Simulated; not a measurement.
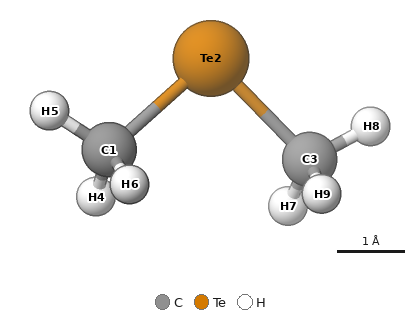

**Figure 1.** The input geometry (ball-and-stick view, seen at a tilt; atoms are numbered from 1 in the order of the input).

## Geometry relaxation of C$_{2}$H$_{6}$Te

C$_{2}$H$_{6}$Te, computed with wB97X-V/def2-SVP, RKS, core potentials def2-SVP.

The geometry comes from this level: PBE0-D4/def2-TZVP. Figures and captions count atoms from 1; the log counts them from 0 in places.

### What the program printed
```
The last accepted step is kept in runs//last_step.txt (removed where the run ends without a failure and the disk answers)
Functional definition: wB97X-V
  name "wB97X-V"
  parameter omega = 0.3/bohr
  parameter cx = 0.167
  parameter cx1 = 0.603
  parameter cx2 = 1.194
  parameter css0 = 0.556
  parameter css1 = -0.257
  parameter cos0 = 1.219
  parameter cos1 = -1.850
  parameter b = 6.0
  parameter c = 0.01
  exchange = spin_sum(e_x_unif_sr(omega)*poly(b97_u_x, 1 - cx, cx1, cx2)) + cx*exact_x_sr(omega) + exact_x_lr(omega)
  correlation = spin_sum(e_c_pw_same_spin*poly(b97_u_same, css0, css1))
      + integral(e_c_pw_opposite_spin*poly(b97_u_opposite, cos0, cos1)) + vv10(b, c)
1031 factors; integrals over basis functions are off by at most 2.9e-4 eV
300 factors; integrals over basis functions are off by at most 4.1e-7 eV
mean field evaluation 1: about -9459.9086 eV, gradient 3.0e1 eV
mean field evaluation 2: about -9460.8392 eV, gradient 2.2e1 eV
mean field evaluation 4: about -9462.0818 eV, gradient 4.0e-1 eV
mean field evaluation 8: about -9462.1086 eV, gradient 1.4e-2 eV
mean field -9462.10856611 eV, -347.7260761570 hartree, gradient 7.0e-5 eV, S^2 0.000000; 0 other end points of the search recorded, 0 dependent functions left out
the calculation of the forces begins
reference -9462.10856460 eV, -347.7260761014 hartree; 21, 21 occupied and 63, 63 virtual orbitals, 1031 factors
relax step   1: F+E_penalty+E_count = -9462.10856611 eV  Δ(F+E_penalty+E_count) = +0.000e0 eV  max|allowed force component| = 3.219e-1 eV/Å  Δτ_max = 0.0000 Å  (27 SCF iters, accepted)
these checks for a lower state are left out or cut short: starts, cluster_reference, orbital_swaps, neighbouring_geometries, increment
1031 factors; integrals over basis functions are off by at most 3.0e-4 eV
300 factors; integrals over basis functions are off by at most 4.1e-7 eV
mean field evaluation 16: about -9462.0929 eV, gradient 1.5e0 eV
mean field -9462.12196514 eV, -347.7265685624 hartree, gradient 2.4e-5 eV, S^2 0.000000; 0 other end points of the search recorded, 0 dependent functions left out
the calculation of the forces begins
reference -9462.12196362 eV, -347.7265685065 hartree; 21, 21 occupied and 63, 63 virtual orbitals, 1031 factors
relax step   2: F+E_penalty+E_count = -9462.12196514 eV  Δ(F+E_penalty+E_count) = -1.340e-2 eV  max|allowed force component| = 1.448e-1 eV/Å  Δτ_max = 0.0198 Å  (32 SCF iters, accepted)
these checks for a lower state are left out or cut short: starts, cluster_reference, orbital_swaps, neighbouring_geometries, increment
1031 factors; integrals over basis functions are off by at most 3.1e-4 eV
300 factors; integrals over basis functions are off by at most 4.1e-7 eV
mean field -9462.12243408 eV, -347.7265857955 hartree, gradient 2.4e-5 eV, S^2 0.000000; 0 other end points of the search recorded, 0 dependent functions left out
the calculation of the forces begins
reference -9462.12243256 eV, -347.7265857396 hartree; 21, 21 occupied and 63, 63 virtual orbitals, 1031 factors
relax step   3: F+E_penalty+E_count = -9462.12243408 eV  Δ(F+E_penalty+E_count) = -4.689e-4 eV  max|allowed force component| = 8.584e-2 eV/Å  Δτ_max = 0.0144 Å  (32 SCF iters, accepted)
these checks for a lower state are left out or cut short: starts, cluster_reference, orbital_swaps, neighbouring_geometries, increment
1031 factors; integrals over basis functions are off by at most 3.1e-4 eV
300 factors; integrals over basis functions are off by at most 4.1e-7 eV
mean field evaluation 32: about -9462.1232 eV, gradient 5.1e-4 eV
mean field -9462.12320763 eV, -347.7266142230 hartree, gradient 1.9e-5 eV, S^2 0.000000; 0 other end points of the search recorded, 0 dependent functions left out
the calculation of the forces begins
reference -9462.12320611 eV, -347.7266141671 hartree; 21, 21 occupied and 63, 63 virtual orbitals, 1031 factors
relax step   4: F+E_penalty+E_count = -9462.12320763 eV  Δ(F+E_penalty+E_count) = -7.736e-4 eV  max|allowed force component| = 2.849e-2 eV/Å  Δτ_max = 0.0134 Å  (25 SCF iters, accepted)
these checks for a lower state are left out or cut short: starts, cluster_reference, orbital_swaps, neighbouring_geometries, increment
1031 factors; integrals over basis functions are off by at most 3.1e-4 eV
300 factors; integrals over basis functions are off by at most 4.1e-7 eV
mean field -9462.12328910 eV, -347.7266172168 hartree, gradient 2.1e-5 eV, S^2 0.000000; 0 other end points of the search recorded, 0 dependent functions left out
the calculation of the forces begins
reference -9462.12328758 eV, -347.7266171610 hartree; 21, 21 occupied and 63, 63 virtual orbitals, 1031 factors
relax step   5: F+E_penalty+E_count = -9462.12328910 eV  Δ(F+E_penalty+E_count) = -8.147e-5 eV  max|allowed force component| = 1.649e-2 eV/Å  Δτ_max = 0.0056 Å  (24 SCF iters, accepted)
these checks for a lower state are left out or cut short: starts, cluster_reference, orbital_swaps, neighbouring_geometries, increment
1031 factors; integrals over basis functions are off by at most 3.1e-4 eV
300 factors; integrals over basis functions are off by at most 4.1e-7 eV
mean field -9462.12330635 eV, -347.7266178507 hartree, gradient 4.5e-5 eV, S^2 0.000000; 0 other end points of the search recorded, 0 dependent functions left out
the calculation of the forces begins
reference -9462.12330483 eV, -347.7266177949 hartree; 21, 21 occupied and 63, 63 virtual orbitals, 1031 factors
relax step   6: F+E_penalty+E_count = -9462.12330635 eV  Δ(F+E_penalty+E_count) = -1.725e-5 eV  max|allowed force component| = 1.593e-3 eV/Å  Δτ_max = 0.0011 Å  (22 SCF iters, accepted)
```

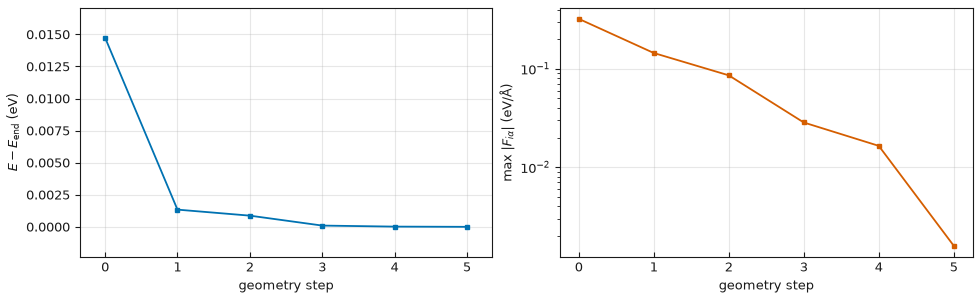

**Figure 2.** Progress of the relaxation, step by step (the first geometry is step 0 here and step 1 in the log).

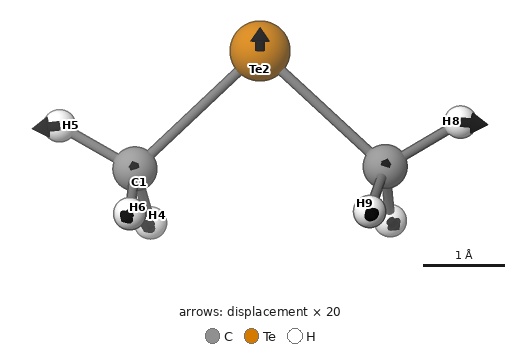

**Figure 3.** The starting structure with the displacements as black arrows, magnified 20 times (ball-and-stick view, seen at a tilt). The two geometries are laid on each other by the best rigid fit. The energy falls by 0.015 eV in 5 geometry steps. Largest force component: 0.32 eV/Å at the start, 0.0016 eV/Å at the end. The largest moves after the best rigid fit, 0.018 Å, are those of H5 and H8. Largest moves by element: H 0.018 Å, Te 0.015 Å, C 0.005 Å. Distances before and after: C1–H4 1.088 → 1.099 Å, C1–Te2 2.136 → 2.144 Å. (Atoms are counted from 1 in the order of the input.)

```
1031 factors; integrals over basis functions are off by at most 3.1e-4 eV
300 factors; integrals over basis functions are off by at most 4.1e-7 eV
mean field -9462.12330635 eV, -347.7266178507 hartree, gradient 4.5e-5 eV, S^2 0.000000; 1 other end points of the search recorded, 0 dependent functions left out
the calculation of the forces begins
reference -9462.12330483 eV, -347.7266177949 hartree; 21, 21 occupied and 63, 63 virtual orbitals, 1031 factors
Total energy: -9462.12330483 eV, -347.7266177949 hartree
Atom 0 at    -0.773787     1.021433    -0.894326 Å, force    -0.000634    -0.000999     0.001116 eV/Å
Atom 1 at     1.256466     0.375090    -0.653085 Å, force    -0.000010    -0.000041    -0.000024 eV/Å
Atom 2 at     0.787131    -1.033654     0.893864 Å, force    -0.001593     0.000368     0.000072 eV/Å
Atom 3 at    -1.407461     0.177157    -1.201297 Å, force     0.000284     0.000363    -0.000056 eV/Å
Atom 4 at    -0.791810     1.789909    -1.681302 Å, force    -0.000018     0.000831    -0.000817 eV/Å
Atom 5 at    -1.147755     1.457483     0.043001 Å, force     0.000233    -0.000008    -0.000394 eV/Å
Atom 6 at     0.090958    -1.795709     0.515459 Å, force     0.000428     0.000194     0.000048 eV/Å
Atom 7 at     1.723832    -1.522266     1.200557 Å, force     0.000994    -0.000521     0.000331 eV/Å
Atom 8 at     0.351127    -0.515742     1.760029 Å, force     0.000315    -0.000187    -0.000276 eV/Å
Dipole moment:    -0.208523    -0.063603     0.108925 e Å
```

### Trajectory as extended XYZ (Å, eV, eV/Å), 6 frames, from step=1 to step=6
```
9
Properties=species:S:1:pos:R:3:forces:R:3 step=1 energy=-9462.10857
C    -0.7772    1.0191   -0.8912    0.3068  -0.1090   0.0475
Te    1.2436    0.3715   -0.6460    0.1964   0.0593  -0.1022
C     0.7821   -1.0339    0.8952    0.0567   0.2206  -0.2406
H    -1.3996    0.1800   -1.1962   -0.2515  -0.2679  -0.1087
H    -0.7815    1.7785   -1.6723   -0.0460   0.2631  -0.2618
H    -1.1419    1.4516    0.0385   -0.1656   0.1601   0.3081
H     0.0941   -1.7865    0.5148   -0.2408  -0.2833  -0.0955
H     1.7165   -1.5104    1.1894    0.2979  -0.1879   0.1313
H     0.3526   -0.5162    1.7507   -0.1541   0.1450   0.3219
9
Properties=species:S:1:pos:R:3:forces:R:3 step=2 energy=-9462.12197
C    -0.7758    1.0229   -0.8953    0.1448  -0.0371   0.0076
Te    1.2605    0.3766   -0.6549   -0.1096  -0.0334   0.0572
C     0.7876   -1.0355    0.8957    0.0446   0.0948  -0.1073
H    -1.4077    0.1807   -1.2014   -0.0464  -0.0846  -0.0257
H    -0.7949    1.7893   -1.6805    0.0070   0.0653  -0.0688
H    -1.1489    1.4581    0.0393   -0.0219   0.0353   0.0912
H     0.0932   -1.7955    0.5182   -0.0641  -0.0614  -0.0459
H     1.7215   -1.5237    1.2022    0.0854  -0.0374   0.0208
H     0.3530   -0.5191    1.7598   -0.0398   0.0585   0.0711
9
Properties=species:S:1:pos:R:3:forces:R:3 step=3 energy=-9462.12243
C    -0.7807    1.0288   -0.9003    0.0858  -0.0606   0.0438
Te    1.2488    0.3729   -0.6489   -0.0244  -0.0072   0.0129
C     0.7919   -1.0416    0.9011   -0.0210   0.0802  -0.0783
H    -1.4161    0.1889   -1.2097   -0.0324  -0.0461  -0.0170
H    -0.7882    1.7946   -1.6872    0.0050   0.0490  -0.0516
H    -1.1571    1.4678    0.0325   -0.0175   0.0234   0.0510
H     0.0990   -1.8059    0.5262   -0.0368  -0.0402  -0.0223
H     1.7321   -1.5237    1.1999    0.0639  -0.0281   0.0156
H     0.3591   -0.5280    1.7692   -0.0227   0.0296   0.0459
9
Properties=species:S:1:pos:R:3:forces:R:3 step=4 energy=-9462.12321
C    -0.7758    1.0222   -0.8948    0.0285   0.0012  -0.0060
Te    1.2549    0.3747   -0.6521   -0.0261  -0.0083   0.0132
C     0.7869   -1.0352    0.8955    0.0186   0.0136  -0.0180
H    -1.4104    0.1793   -1.2032    0.0008  -0.0006   0.0001
H    -0.7875    1.7900   -1.6826   -0.0158   0.0034  -0.0001
H    -1.1504    1.4602    0.0414    0.0000  -0.0002   0.0000
H     0.0921   -1.7988    0.5178   -0.0001   0.0003  -0.0005
H     1.7268   -1.5202    1.1978   -0.0058  -0.0100   0.0116
H     0.3522   -0.5185    1.7630   -0.0001   0.0006  -0.0004
9
Properties=species:S:1:pos:R:3:forces:R:3 step=5 energy=-9462.12329
C    -0.7731    1.0214   -0.8944   -0.0165  -0.0038   0.0072
Te    1.2567    0.3752   -0.6532    0.0119   0.0036  -0.0062
C     0.7875   -1.0333    0.8934   -0.0149  -0.0059   0.0091
H    -1.4069    0.1768   -1.2004    0.0025   0.0008  -0.0028
H    -0.7928    1.7899   -1.6813    0.0044   0.0002  -0.0010
H    -1.1473    1.4568    0.0432    0.0028   0.0022  -0.0013
H     0.0907   -1.7949    0.5151    0.0034  -0.0004  -0.0017
H     1.7233   -1.5228    1.2013    0.0029   0.0021  -0.0028
H     0.3506   -0.5155    1.7592    0.0036   0.0011  -0.0004
9
Properties=species:S:1:pos:R:3:forces:R:3 step=6 energy=-9462.12331
C    -0.7738    1.0214   -0.8943   -0.0006  -0.0010   0.0011
Te    1.2565    0.3751   -0.6531    0.0000   0.0000   0.0000
C     0.7871   -1.0337    0.8939   -0.0016   0.0004   0.0001
H    -1.4075    0.1772   -1.2013    0.0003   0.0004  -0.0001
H    -0.7918    1.7899   -1.6813    0.0000   0.0008  -0.0008
H    -1.1478    1.4575    0.0430    0.0002   0.0000  -0.0004
H     0.0910   -1.7957    0.5155    0.0004   0.0002   0.0000
H     1.7238   -1.5223    1.2006    0.0010  -0.0005   0.0003
H     0.3511   -0.5157    1.7600    0.0003  -0.0002  -0.0003
```

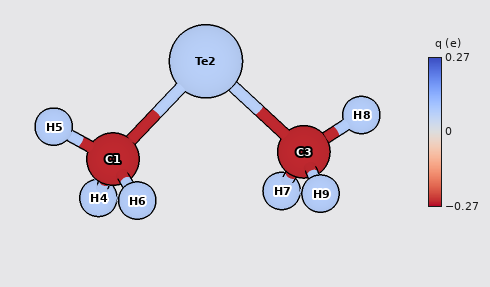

**Figure 4.** Mulliken charges, as the colour of each atom (ball-and-stick view, seen at a tilt; atoms are numbered from 1 in the order of the input). By element: C −0.25, Te +0.07 and H +0.07 e.

This output came from the following input.

### Input
```yaml
crystal:
  periodic: [false, false, false]
  atoms:
    - {symbol: C, position_ang: [-0.777200, 1.019100, -0.891200]}
    - {symbol: Te, position_ang: [1.243600, 0.371500, -0.646000]}
    - {symbol: C, position_ang: [0.782100, -1.033900, 0.895200]}
    - {symbol: H, position_ang: [-1.399600, 0.180000, -1.196200]}
    - {symbol: H, position_ang: [-0.781500, 1.778500, -1.672300]}
    - {symbol: H, position_ang: [-1.141900, 1.451600, 0.038500]}
    - {symbol: H, position_ang: [0.094100, -1.786500, 0.514800]}
    - {symbol: H, position_ang: [1.716500, -1.510400, 1.189400]}
    - {symbol: H, position_ang: [0.352600, -0.516200, 1.750700]}
basis:
  gaussian:
    orbitals: def2-SVP
hamiltonian:
  xc: {name: wB97X-V}
relax: {}
```

Launch command:
```bash
dft run in.yaml --threads 1 --pin off --max-ram 3480MiB --events-out events.jsonl --progress --plain --runs-dir runs
```

### Results in brief

- outcome: converged
- total energy: −347.726618 hartree
- basis functions: 84
- largest force: 0.002 eV/Å
- SCF solution under orbital rotations: stable
- dipole moment: 1.17 D
- hardware: 1 thread of Arm Neoverse V1, 24 GiB of memory available, shared host
- wall time: 80 s
- peak memory: 0.25 GiB
